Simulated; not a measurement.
**Run report: ZrNH$_{6}$O$_{3}$F, molecular dynamics (part 1 of 5)**

ZrNH$_{6}$O$_{3}$F, computed with RKS B3LYP/def2-SVP.

It belongs to a series of runs on one base structure; here: dynamics from the highest image of the converged band. Figures and captions count atoms from 1; the log counts them from 0 in places.

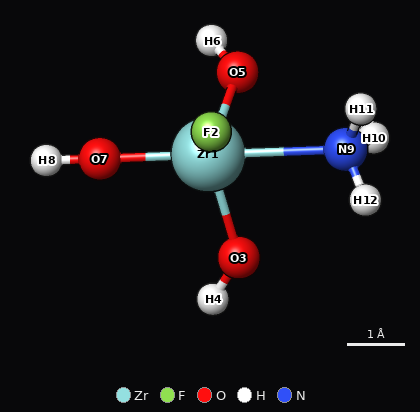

The structure as given in the input (ball-and-stick view, seen at a tilt; atoms are numbered from 1 in the order of the input). Sticks mark near contacts.

The input:
```yaml
crystal:
  periodic: [false, false, false]
  atoms:
    - { symbol: Zr, position_ang: [-0.014062, 0.014072, 0.30189] }
    - { symbol: F, position_ang: [-0.449189, -0.049999, 2.205283] }
    - { symbol: O, position_ang: [1.844788, -0.441202, -0.210932] }
    - { symbol: H, position_ang: [2.240884, -1.150195, -0.726809] }
    - { symbol: O, position_ang: [-0.869452, 1.444257, -0.765855] }
    - { symbol: H, position_ang: [-1.549014, 1.480207, -1.445436] }
    - { symbol: O, position_ang: [-0.97007, -1.55159, -0.331221] }
    - { symbol: H, position_ang: [-1.450111, -2.32469, -0.628855] }
    - { symbol: "N", position_ang: [1.202737, 1.990987, 1.143999] }
    - { symbol: H, position_ang: [1.35546, 2.655827, 0.382698] }
    - { symbol: H, position_ang: [0.70291, 2.482903, 1.887704] }
    - { symbol: H, position_ang: [2.120317, 1.729223, 1.510033] }
basis:
  gaussian: { orbitals: def2-SVP }
hamiltonian:
  xc: b3lyp
md:
  timestep: 0.5
  n_steps: 200
  ensemble: nve
  temperature: 100.0
  initial_velocities: maxwell_boltzmann
  seed: 5787
```

Machine: 4 threads of Arm Neoverse V1, 24 GiB of memory available, shared host.

Launch command:
```bash
dft run input.yaml --threads 4 --pin off --max-ram 5120MiB --backend cpu --events-out ev --progress --plain --runs-dir out
```

Output:
```
Engine: dft, aarch64-unknown-linux-gnu
Functional definition: B3LYP
  parameter a0 = 0.2
  parameter ax = 0.72
  parameter ac = 0.81
  exchange = (1 - a0 - ax)*slater_x + ax*b88_x + a0*exact_x
  correlation = (1 - ac)*vwn_rpa_c + ac*lyp_c
1398 factors; integrals over basis functions are off by at most 2.5e-4 eV
mean field evaluation 1: about -11705.6494 eV, gradient 1.1e2 eV
mean field evaluation 2: about -11625.3020 eV, gradient 2.3e2 eV
mean field evaluation 4: about -11726.6939 eV, gradient 1.3e1 eV
mean field evaluation 8: about -11727.0315 eV, gradient 2.7e-1 eV
mean field evaluation 16: about -11727.0317 eV, gradient 4.0e-5 eV
mean field -11727.03165433 eV, -430.9604644290 hartree, gradient 4.0e-5 eV, S^2 0.000000; 0 other end points of the search recorded, 0 dependent functions left out
the calculation of the forces begins
reference -11727.03202671 eV, -430.9604781137 hartree; 29, 29 occupied and 102, 102 virtual orbitals, 1398 factors
md step     0: t =     0.00 fs  T =   100.0 K  F+E_penalty+E_count = -11727.03165433 eV  E_kin = 0.129260 eV  conserved = -11726.90239433 eV  (28 SCF iters)
these checks for a lower state are left out or cut short: starts, cluster_reference, orbital_swaps, neighbouring_geometries, increment
1398 factors; integrals over basis functions are off by at most 2.6e-4 eV
mean field -11727.02927979 eV, -430.9603771662 hartree, gradient 9.4e-6 eV, S^2 0.000000; 0 other end points of the search recorded, 0 dependent functions left out
the calculation of the forces begins
reference -11727.02965205 eV, -430.9603908465 hartree; 29, 29 occupied and 102, 102 virtual orbitals, 1398 factors
md step     1: t =     0.50 fs  T =    98.2 K  F+E_penalty+E_count = -11727.02927979 eV  E_kin = 0.126944 eV  conserved = -11726.90233627 eV  (33 SCF iters)
[... from here on the SCF iterations and repeated set-up lines of each step are left out, up to the last step ...]
md step     2: t =     1.00 fs  T =    93.4 K  F+E_penalty+E_count = -11727.02290821 eV  E_kin = 0.120738 eV  conserved = -11726.90217048 eV  (33 SCF iters)
md step     3: t =     1.50 fs  T =    87.5 K  F+E_penalty+E_count = -11727.01513151 eV  E_kin = 0.113154 eV  conserved = -11726.90197752 eV  (25 SCF iters)
md step     4: t =     2.00 fs  T =    82.8 K  F+E_penalty+E_count = -11727.00893540 eV  E_kin = 0.107076 eV  conserved = -11726.90185923 eV  (25 SCF iters)
md step     5: t =     2.50 fs  T =    80.7 K  F+E_penalty+E_count = -11727.00614557 eV  E_kin = 0.104269 eV  conserved = -11726.90187668 eV  (24 SCF iters)
md step     6: t =     3.00 fs  T =    80.8 K  F+E_penalty+E_count = -11727.00650294 eV  E_kin = 0.104492 eV  conserved = -11726.90201064 eV  (24 SCF iters)
md step     7: t =     3.50 fs  T =    81.8 K  F+E_penalty+E_count = -11727.00795255 eV  E_kin = 0.105776 eV  conserved = -11726.90217646 eV  (25 SCF iters)
md step     8: t =     4.00 fs  T =    81.7 K  F+E_penalty+E_count = -11727.00792641 eV  E_kin = 0.105646 eV  conserved = -11726.90228019 eV  (34 SCF iters)
md step     9: t =     4.50 fs  T =    79.3 K  F+E_penalty+E_count = -11727.00478722 eV  E_kin = 0.102516 eV  conserved = -11726.90227158 eV  (35 SCF iters)
md step    10: t =     5.00 fs  T =    74.6 K  F+E_penalty+E_count = -11726.99862383 eV  E_kin = 0.096462 eV  conserved = -11726.90216211 eV  (25 SCF iters)
md step    11: t =     5.50 fs  T =    68.9 K  F+E_penalty+E_count = -11726.99109918 eV  E_kin = 0.089091 eV  conserved = -11726.90200854 eV  (26 SCF iters)
md step    12: t =     6.00 fs  T =    64.0 K  F+E_penalty+E_count = -11726.98458354 eV  E_kin = 0.082702 eV  conserved = -11726.90188110 eV  (24 SCF iters)
md step    13: t =     6.50 fs  T =    61.3 K  F+E_penalty+E_count = -11726.98106235 eV  E_kin = 0.079230 eV  conserved = -11726.90183250 eV  (24 SCF iters)
md step    14: t =     7.00 fs  T =    61.4 K  F+E_penalty+E_count = -11726.98129371 eV  E_kin = 0.079412 eV  conserved = -11726.90188133 eV  (24 SCF iters)
md step    15: t =     7.50 fs  T =    63.8 K  F+E_penalty+E_count = -11726.98451286 eV  E_kin = 0.082506 eV  conserved = -11726.90200659 eV  (25 SCF iters)
md step    16: t =     8.00 fs  T =    67.0 K  F+E_penalty+E_count = -11726.98877280 eV  E_kin = 0.086619 eV  conserved = -11726.90215406 eV  (26 SCF iters)
md step    17: t =     8.50 fs  T =    69.3 K  F+E_penalty+E_count = -11726.99179274 eV  E_kin = 0.089534 eV  conserved = -11726.90225865 eV  (26 SCF iters)
md step    18: t =     9.00 fs  T =    69.4 K  F+E_penalty+E_count = -11726.99197005 eV  E_kin = 0.089697 eV  conserved = -11726.90227352 eV  (26 SCF iters)
md step    19: t =     9.50 fs  T =    67.2 K  F+E_penalty+E_count = -11726.98909727 eV  E_kin = 0.086902 eV  conserved = -11726.90219531 eV  (25 SCF iters)
md step    20: t =    10.00 fs  T =    63.7 K  F+E_penalty+E_count = -11726.98440162 eV  E_kin = 0.082333 eV  conserved = -11726.90206867 eV  (29 SCF iters)
md step    21: t =    10.50 fs  T =    60.3 K  F+E_penalty+E_count = -11726.97984969 eV  E_kin = 0.077887 eV  conserved = -11726.90196265 eV  (25 SCF iters)
md step    22: t =    11.00 fs  T =    58.1 K  F+E_penalty+E_count = -11726.97708563 eV  E_kin = 0.075154 eV  conserved = -11726.90193119 eV  (25 SCF iters)
md step    23: t =    11.50 fs  T =    57.7 K  F+E_penalty+E_count = -11726.97660259 eV  E_kin = 0.074619 eV  conserved = -11726.90198394 eV  (25 SCF iters)
md step    24: t =    12.00 fs  T =    58.4 K  F+E_penalty+E_count = -11726.97759027 eV  E_kin = 0.075505 eV  conserved = -11726.90208534 eV  (24 SCF iters)
md step    25: t =    12.50 fs  T =    59.0 K  F+E_penalty+E_count = -11726.97847928 eV  E_kin = 0.076301 eV  conserved = -11726.90217786 eV  (26 SCF iters)
md step    26: t =    13.00 fs  T =    58.5 K  F+E_penalty+E_count = -11726.97782563 eV  E_kin = 0.075612 eV  conserved = -11726.90221403 eV  (26 SCF iters)
md step    27: t =    13.50 fs  T =    56.4 K  F+E_penalty+E_count = -11726.97504946 eV  E_kin = 0.072871 eV  conserved = -11726.90217820 eV  (26 SCF iters)
md step    28: t =    14.00 fs  T =    53.1 K  F+E_penalty+E_count = -11726.97068441 eV  E_kin = 0.068593 eV  conserved = -11726.90209092 eV  (26 SCF iters)
md step    29: t =    14.50 fs  T =    49.6 K  F+E_penalty+E_count = -11726.96607050 eV  E_kin = 0.064076 eV  conserved = -11726.90199417 eV  (25 SCF iters)
md step    30: t =    15.00 fs  T =    47.0 K  F+E_penalty+E_count = -11726.96269680 eV  E_kin = 0.060765 eV  conserved = -11726.90193212 eV  (25 SCF iters)
md step    31: t =    15.50 fs  T =    46.1 K  F+E_penalty+E_count = -11726.96152174 eV  E_kin = 0.059593 eV  conserved = -11726.90192920 eV  (25 SCF iters)
md step    32: t =    16.00 fs  T =    46.9 K  F+E_penalty+E_count = -11726.96259106 eV  E_kin = 0.060610 eV  conserved = -11726.90198138 eV  (25 SCF iters)
md step    33: t =    16.50 fs  T =    48.8 K  F+E_penalty+E_count = -11726.96510907 eV  E_kin = 0.063052 eV  conserved = -11726.90205748 eV  (24 SCF iters)
md step    34: t =    17.00 fs  T =    50.9 K  F+E_penalty+E_count = -11726.96791522 eV  E_kin = 0.065798 eV  conserved = -11726.90211747 eV  (25 SCF iters)
md step    35: t =    17.50 fs  T =    52.6 K  F+E_penalty+E_count = -11726.97009492 eV  E_kin = 0.067959 eV  conserved = -11726.90213564 eV  (25 SCF iters)
md step    36: t =    18.00 fs  T =    53.6 K  F+E_penalty+E_count = -11726.97136961 eV  E_kin = 0.069254 eV  conserved = -11726.90211581 eV  (26 SCF iters)
md step    37: t =    18.50 fs  T =    54.1 K  F+E_penalty+E_count = -11726.97204034 eV  E_kin = 0.069955 eV  conserved = -11726.90208555 eV  (26 SCF iters)
md step    38: t =    19.00 fs  T =    54.5 K  F+E_penalty+E_count = -11726.97257782 eV  E_kin = 0.070506 eV  conserved = -11726.90207154 eV  (26 SCF iters)
md step    39: t =    19.50 fs  T =    55.0 K  F+E_penalty+E_count = -11726.97321859 eV  E_kin = 0.071140 eV  conserved = -11726.90207890 eV  (26 SCF iters)
md step    40: t =    20.00 fs  T =    55.5 K  F+E_penalty+E_count = -11726.97387347 eV  E_kin = 0.071780 eV  conserved = -11726.90209324 eV  (26 SCF iters)
md step    41: t =    20.50 fs  T =    55.9 K  F+E_penalty+E_count = -11726.97432785 eV  E_kin = 0.072228 eV  conserved = -11726.90209977 eV  (25 SCF iters)
md step    42: t =    21.00 fs  T =    56.0 K  F+E_penalty+E_count = -11726.97446439 eV  E_kin = 0.072368 eV  conserved = -11726.90209631 eV  (25 SCF iters)
md step    43: t =    21.50 fs  T =    55.9 K  F+E_penalty+E_count = -11726.97431191 eV  E_kin = 0.072222 eV  conserved = -11726.90208949 eV  (30 SCF iters)
md step    44: t =    22.00 fs  T =    55.6 K  F+E_penalty+E_count = -11726.97396026 eV  E_kin = 0.071876 eV  conserved = -11726.90208428 eV  (26 SCF iters)
md step    45: t =    22.50 fs  T =    55.2 K  F+E_penalty+E_count = -11726.97348300 eV  E_kin = 0.071402 eV  conserved = -11726.90208097 eV  (25 SCF iters)
md step    46: t =    23.00 fs  T =    54.8 K  F+E_penalty+E_count = -11726.97292154 eV  E_kin = 0.070842 eV  conserved = -11726.90207913 eV  (24 SCF iters)
md step    47: t =    23.50 fs  T =    54.3 K  F+E_penalty+E_count = -11726.97228455 eV  E_kin = 0.070204 eV  conserved = -11726.90208036 eV  (25 SCF iters)
md step    48: t =    24.00 fs  T =    53.7 K  F+E_penalty+E_count = -11726.97153115 eV  E_kin = 0.069446 eV  conserved = -11726.90208471 eV  (26 SCF iters)
md step    49: t =    24.50 fs  T =    53.0 K  F+E_penalty+E_count = -11726.97058551 eV  E_kin = 0.068500 eV  conserved = -11726.90208575 eV  (25 SCF iters)
md step    50: t =    25.00 fs  T =    52.1 K  F+E_penalty+E_count = -11726.96944802 eV  E_kin = 0.067377 eV  conserved = -11726.90207122 eV  (26 SCF iters)
md step    51: t =    25.50 fs  T =    51.3 K  F+E_penalty+E_count = -11726.96837750 eV  E_kin = 0.066344 eV  conserved = -11726.90203386 eV  (25 SCF iters)
md step    52: t =    26.00 fs  T =    51.1 K  F+E_penalty+E_count = -11726.96798186 eV  E_kin = 0.065997 eV  conserved = -11726.90198501 eV  (24 SCF iters)
md step    53: t =    26.50 fs  T =    51.9 K  F+E_penalty+E_count = -11726.96902259 eV  E_kin = 0.067066 eV  conserved = -11726.90195695 eV  (25 SCF iters)
md step    54: t =    27.00 fs  T =    54.1 K  F+E_penalty+E_count = -11726.97191737 eV  E_kin = 0.069934 eV  conserved = -11726.90198364 eV  (25 SCF iters)
md step    55: t =    27.50 fs  T =    57.4 K  F+E_penalty+E_count = -11726.97623781 eV  E_kin = 0.074168 eV  conserved = -11726.90207002 eV  (25 SCF iters)
md step    56: t =    28.00 fs  T =    60.7 K  F+E_penalty+E_count = -11726.98065325 eV  E_kin = 0.078476 eV  conserved = -11726.90217766 eV  (25 SCF iters)
md step    57: t =    28.50 fs  T =    62.9 K  F+E_penalty+E_count = -11726.98352032 eV  E_kin = 0.081275 eV  conserved = -11726.90224520 eV  (25 SCF iters)
md step    58: t =    29.00 fs  T =    63.1 K  F+E_penalty+E_count = -11726.98380622 eV  E_kin = 0.081575 eV  conserved = -11726.90223110 eV  (25 SCF iters)
md step    59: t =    29.50 fs  T =    61.6 K  F+E_penalty+E_count = -11726.98171398 eV  E_kin = 0.079570 eV  conserved = -11726.90214353 eV  (25 SCF iters)
md step    60: t =    30.00 fs  T =    59.2 K  F+E_penalty+E_count = -11726.97856274 eV  E_kin = 0.076528 eV  conserved = -11726.90203495 eV  (26 SCF iters)
md step    61: t =    30.50 fs  T =    57.3 K  F+E_penalty+E_count = -11726.97600100 eV  E_kin = 0.074034 eV  conserved = -11726.90196696 eV  (24 SCF iters)
md step    62: t =    31.00 fs  T =    56.5 K  F+E_penalty+E_count = -11726.97506893 eV  E_kin = 0.073095 eV  conserved = -11726.90197382 eV  (24 SCF iters)
md step    63: t =    31.50 fs  T =    57.0 K  F+E_penalty+E_count = -11726.97566182 eV  E_kin = 0.073614 eV  conserved = -11726.90204747 eV  (24 SCF iters)
md step    64: t =    32.00 fs  T =    57.6 K  F+E_penalty+E_count = -11726.97663438 eV  E_kin = 0.074485 eV  conserved = -11726.90214907 eV  (25 SCF iters)
md step    65: t =    32.50 fs  T =    57.4 K  F+E_penalty+E_count = -11726.97640056 eV  E_kin = 0.074171 eV  conserved = -11726.90222932 eV  (25 SCF iters)
md step    66: t =    33.00 fs  T =    55.3 K  F+E_penalty+E_count = -11726.97370454 eV  E_kin = 0.071456 eV  conserved = -11726.90224884 eV  (25 SCF iters)
md step    67: t =    33.50 fs  T =    51.1 K  F+E_penalty+E_count = -11726.96824751 eV  E_kin = 0.066057 eV  conserved = -11726.90219071 eV  (25 SCF iters)
md step    68: t =    34.00 fs  T =    45.6 K  F+E_penalty+E_count = -11726.96095285 eV  E_kin = 0.058884 eV  conserved = -11726.90206899 eV  (29 SCF iters)
md step    69: t =    34.50 fs  T =    40.1 K  F+E_penalty+E_count = -11726.95373311 eV  E_kin = 0.051803 eV  conserved = -11726.90193009 eV  (25 SCF iters)
md step    70: t =    35.00 fs  T =    36.3 K  F+E_penalty+E_count = -11726.94875117 eV  E_kin = 0.046912 eV  conserved = -11726.90183893 eV  (25 SCF iters)
md step    71: t =    35.50 fs  T =    35.3 K  F+E_penalty+E_count = -11726.94741393 eV  E_kin = 0.045568 eV  conserved = -11726.90184642 eV  (24 SCF iters)
md step    72: t =    36.00 fs  T =    36.9 K  F+E_penalty+E_count = -11726.94959960 eV  E_kin = 0.047644 eV  conserved = -11726.90195539 eV  (24 SCF iters)
md step    73: t =    36.50 fs  T =    39.9 K  F+E_penalty+E_count = -11726.95362579 eV  E_kin = 0.051513 eV  conserved = -11726.90211234 eV  (25 SCF iters)
md step    74: t =    37.00 fs  T =    42.4 K  F+E_penalty+E_count = -11726.95707689 eV  E_kin = 0.054842 eV  conserved = -11726.90223504 eV  (25 SCF iters)
md step    75: t =    37.50 fs  T =    43.2 K  F+E_penalty+E_count = -11726.95806605 eV  E_kin = 0.055807 eV  conserved = -11726.90225928 eV  (25 SCF iters)
md step    76: t =    38.00 fs  T =    41.8 K  F+E_penalty+E_count = -11726.95622365 eV  E_kin = 0.054050 eV  conserved = -11726.90217360 eV  (25 SCF iters)
md step    77: t =    38.50 fs  T =    39.3 K  F+E_penalty+E_count = -11726.95287516 eV  E_kin = 0.050851 eV  conserved = -11726.90202430 eV  (25 SCF iters)
md step    78: t =    39.00 fs  T =    37.5 K  F+E_penalty+E_count = -11726.95032829 eV  E_kin = 0.048438 eV  conserved = -11726.90189044 eV  (25 SCF iters)
md step    79: t =    39.50 fs  T =    37.8 K  F+E_penalty+E_count = -11726.95065188 eV  E_kin = 0.048809 eV  conserved = -11726.90184311 eV  (24 SCF iters)
md step    80: t =    40.00 fs  T =    40.7 K  F+E_penalty+E_count = -11726.95457607 eV  E_kin = 0.052667 eV  conserved = -11726.90190941 eV  (24 SCF iters)
md step    81: t =    40.50 fs  T =    45.7 K  F+E_penalty+E_count = -11726.96107030 eV  E_kin = 0.059011 eV  conserved = -11726.90205970 eV  (25 SCF iters)
md step    82: t =    41.00 fs  T =    50.7 K  F+E_penalty+E_count = -11726.96779793 eV  E_kin = 0.065574 eV  conserved = -11726.90222366 eV  (24 SCF iters)
md step    83: t =    41.50 fs  T =    54.1 K  F+E_penalty+E_count = -11726.97220525 eV  E_kin = 0.069881 eV  conserved = -11726.90232456 eV  (33 SCF iters)
md step    84: t =    42.00 fs  T =    54.5 K  F+E_penalty+E_count = -11726.97271639 eV  E_kin = 0.070402 eV  conserved = -11726.90231447 eV  (34 SCF iters)
md step    85: t =    42.50 fs  T =    52.1 K  F+E_penalty+E_count = -11726.96948060 eV  E_kin = 0.067284 eV  conserved = -11726.90219674 eV  (33 SCF iters)
md step    86: t =    43.00 fs  T =    48.2 K  F+E_penalty+E_count = -11726.96431631 eV  E_kin = 0.062289 eV  conserved = -11726.90202771 eV  (25 SCF iters)
md step    87: t =    43.50 fs  T =    44.8 K  F+E_penalty+E_count = -11726.95983866 eV  E_kin = 0.057948 eV  conserved = -11726.90189022 eV  (25 SCF iters)
md step    88: t =    44.00 fs  T =    43.6 K  F+E_penalty+E_count = -11726.95817382 eV  E_kin = 0.056322 eV  conserved = -11726.90185182 eV  (24 SCF iters)
md step    89: t =    44.50 fs  T =    44.9 K  F+E_penalty+E_count = -11726.95992418 eV  E_kin = 0.057998 eV  conserved = -11726.90192583 eV  (24 SCF iters)
md step    90: t =    45.00 fs  T =    47.9 K  F+E_penalty+E_count = -11726.96395701 eV  E_kin = 0.061890 eV  conserved = -11726.90206687 eV  (24 SCF iters)
md step    91: t =    45.50 fs  T =    51.0 K  F+E_penalty+E_count = -11726.96809306 eV  E_kin = 0.065893 eV  conserved = -11726.90220054 eV  (30 SCF iters)
md step    92: t =    46.00 fs  T =    52.6 K  F+E_penalty+E_count = -11726.97025330 eV  E_kin = 0.067989 eV  conserved = -11726.90226408 eV  (33 SCF iters)
md step    93: t =    46.50 fs  T =    52.0 K  F+E_penalty+E_count = -11726.96944193 eV  E_kin = 0.067209 eV  conserved = -11726.90223285 eV  (33 SCF iters)
md step    94: t =    47.00 fs  T =    49.5 K  F+E_penalty+E_count = -11726.96614457 eV  E_kin = 0.064020 eV  conserved = -11726.90212455 eV  (25 SCF iters)
md step    95: t =    47.50 fs  T =    46.5 K  F+E_penalty+E_count = -11726.96205574 eV  E_kin = 0.060067 eV  conserved = -11726.90198856 eV  (25 SCF iters)
md step    96: t =    48.00 fs  T =    44.4 K  F+E_penalty+E_count = -11726.95930110 eV  E_kin = 0.057415 eV  conserved = -11726.90188650 eV  (25 SCF iters)
md step    97: t =    48.50 fs  T =    44.6 K  F+E_penalty+E_count = -11726.95946680 eV  E_kin = 0.057598 eV  conserved = -11726.90186836 eV  (25 SCF iters)
md step    98: t =    49.00 fs  T =    47.1 K  F+E_penalty+E_count = -11726.96282466 eV  E_kin = 0.060876 eV  conserved = -11726.90194843 eV  (25 SCF iters)
md step    99: t =    49.50 fs  T =    51.1 K  F+E_penalty+E_count = -11726.96812524 eV  E_kin = 0.066032 eV  conserved = -11726.90209289 eV  (25 SCF iters)
md step   100: t =    50.00 fs  T =    54.9 K  F+E_penalty+E_count = -11726.97313280 eV  E_kin = 0.070901 eV  conserved = -11726.90223197 eV  (25 SCF iters)
md step   101: t =    50.50 fs  T =    56.8 K  F+E_penalty+E_count = -11726.97570536 eV  E_kin = 0.073411 eV  conserved = -11726.90229456 eV  (33 SCF iters)
md step   102: t =    51.00 fs  T =    56.2 K  F+E_penalty+E_count = -11726.97487814 eV  E_kin = 0.072628 eV  conserved = -11726.90224989 eV  (33 SCF iters)
md step   103: t =    51.50 fs  T =    53.5 K  F+E_penalty+E_count = -11726.97133065 eV  E_kin = 0.069204 eV  conserved = -11726.90212647 eV  (25 SCF iters)
md step   104: t =    52.00 fs  T =    50.2 K  F+E_penalty+E_count = -11726.96694851 eV  E_kin = 0.064953 eV  conserved = -11726.90199538 eV  (25 SCF iters)
md step   105: t =    52.50 fs  T =    47.8 K  F+E_penalty+E_count = -11726.96374487 eV  E_kin = 0.061820 eV  conserved = -11726.90192518 eV  (24 SCF iters)
md step   106: t =    53.00 fs  T =    47.1 K  F+E_penalty+E_count = -11726.96281600 eV  E_kin = 0.060875 eV  conserved = -11726.90194119 eV  (24 SCF iters)
md step   107: t =    53.50 fs  T =    47.9 K  F+E_penalty+E_count = -11726.96393680 eV  E_kin = 0.061918 eV  conserved = -11726.90201916 eV  (25 SCF iters)
md step   108: t =    54.00 fs  T =    49.4 K  F+E_penalty+E_count = -11726.96591478 eV  E_kin = 0.063805 eV  conserved = -11726.90210936 eV  (25 SCF iters)
md step   109: t =    54.50 fs  T =    50.4 K  F+E_penalty+E_count = -11726.96734729 eV  E_kin = 0.065179 eV  conserved = -11726.90216859 eV  (25 SCF iters)
md step   110: t =    55.00 fs  T =    50.4 K  F+E_penalty+E_count = -11726.96730027 eV  E_kin = 0.065123 eV  conserved = -11726.90217763 eV  (26 SCF iters)
md step   111: t =    55.50 fs  T =    49.1 K  F+E_penalty+E_count = -11726.96562790 eV  E_kin = 0.063487 eV  conserved = -11726.90214059 eV  (25 SCF iters)
```

The B3LYP/def2-SVP dynamics run behind this (12 atoms in its input) took 8.8 min of wall time on 4 threads of Arm Neoverse V1. The machine was shared with other jobs. The program was a development build.
